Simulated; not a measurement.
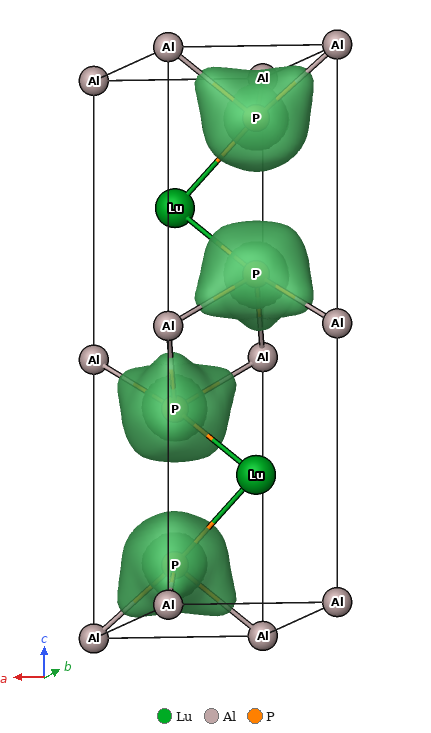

Figure 1: LuAlP2. Isosurface of the electron localisation function at 0.75 (green), seen at an oblique angle. Core shells and regions of very low density are left out. Sticks mark near contacts.

Space group P6₃/mmc; a cell that goes back to a database of computed crystals (as listed there, or changed since), not necessarily the ambient phase; started from the KCrO2-194 prototype, which need not be the ambient phase.

These are results of DFT, r2SCAN+rVV10, plane waves, PAW, not measurements.

In a PAW calculation such maps are meaningful between the atoms, not at the nuclei.

Where are the electrons localised?

At this value the surface marks out four regions on P in which the atom's valence shell and bonds are merged, counted in one cell of 8 atoms. Regions shared between cells count once. Profiles from the grid: Al–P (2.53 Å): the ELF peaks at about 0.90 in the valence shell of P, 1.0 Å from its nucleus, and is about 0.85 at the midpoint. Lu–P (2.75 Å): the ELF peaks at about 0.85 in the valence shell of P, 0.9 Å from its nucleus, and is about 0.35 at the midpoint.

Run time: the r2SCAN+rVV10 relaxation behind this (8 atoms in its input) took 76 s of wall time on 4 threads of Arm Neoverse V1, with a peak memory of 1.1 GiB. Command: `dft run input.yaml --threads 4 --pin off --max-ram 4608MiB --backend cpu --events-out ev --progress --plain --runs-dir out`. The host was shared with other jobs. The program was a development build.
